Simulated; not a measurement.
```xyz
15
charge 0, multiplicity 1
Si   -0.8928    0.5560   -0.9948
H     2.5942   -1.7624    0.3365
H    -0.7782    0.4758   -2.4767
H    -1.9655    1.5255   -0.6271
Si   -1.5461   -1.5466   -0.1607
H     2.0209   -1.3639    0.0715
N     0.6108    1.1489   -0.4065
C     0.8582    1.4454    0.9873
H    -2.9155   -1.9020   -0.6300
H    -0.6094   -2.6179   -0.6025
H    -1.5598   -1.5417    1.3300
H     1.4422    0.9549   -0.9402
H     1.2010    0.5800    1.5696
H     1.6026    2.2396    1.0913
H    -0.0624    1.8082    1.4523
```

What structure does this define?

The species is CH₁₁NSi₂. Judged by distances it falls into 2 fragments: CH9NSi2, H2. The point group is C1. Coordination, clear cases only: 2 Si tetrahedral; 1 C tetrahedral.

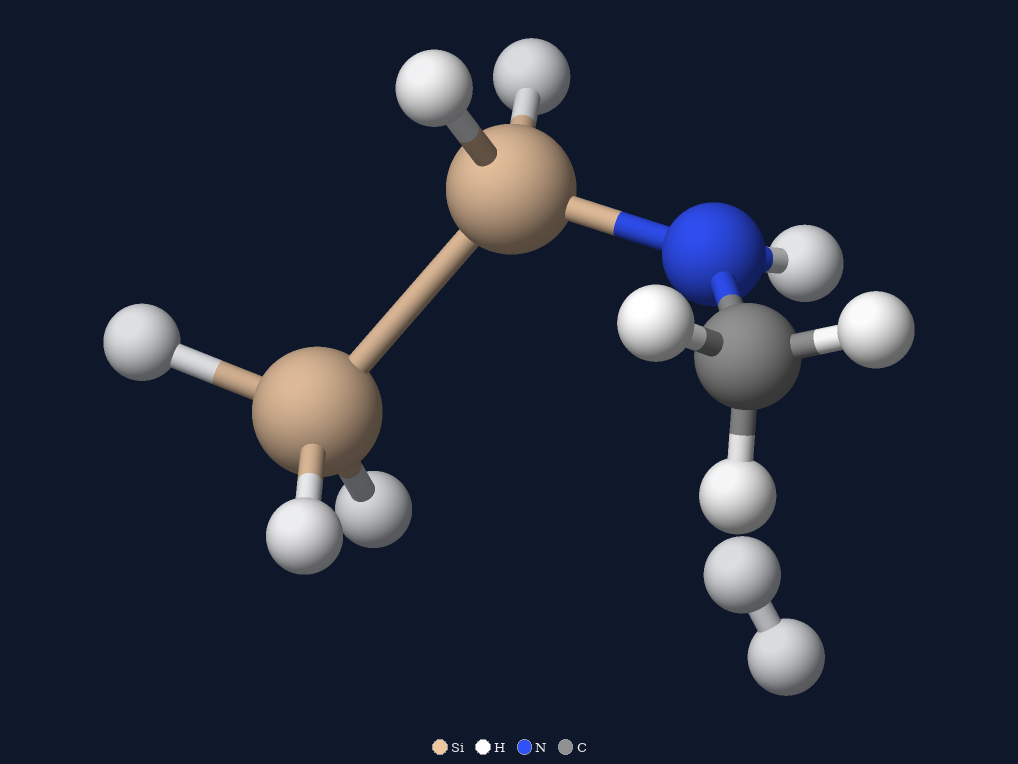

Figure made from data computed with an electronic-structure code.

The BLYP-D4/def2-TZVPP run behind this (15 atoms in its input) took 1.5 s (wall time) on 8 threads of Arm Neoverse V1. The host was shared with other jobs. The program was a development build.
